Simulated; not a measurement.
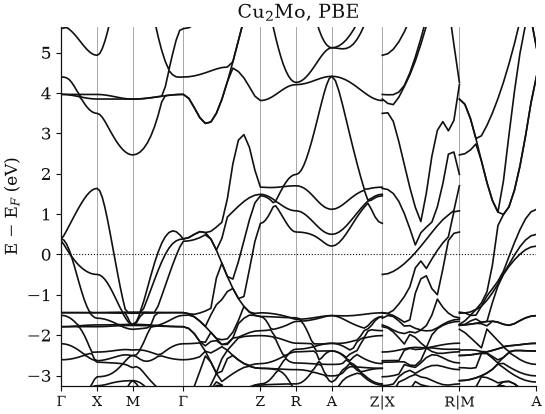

What does this figure show?

Band structure of Cu$_{2}$Mo, space group P4/mmm (No. 123), 3 atoms in the cell. DFT PBE, scalar-relativistic, plane waves, PAW, no spin polarisation, 10×10×20 k mesh. Energies are counted from the Fermi level.

A metal: 4 bands cross the Fermi level along this path. Bands cross the Fermi level on Γ–X, X–M, M–Γ, Γ–Z, X–R and M–A, and not on Z–R, R–A and A–Z. At Z the nearest levels lie 1.45 eV below and 0.77 eV above the Fermi level.

The structure is an invented one, so it need not be a known or stable phase.

Timing: the PBE single point behind this (3 atoms in its input) took 1.7 min (wall time) on one thread of AMD EPYC 7R43 (Zen 3), with a peak memory of 0.76 GiB. The host was shared, so the time is rough. The program was a development build.
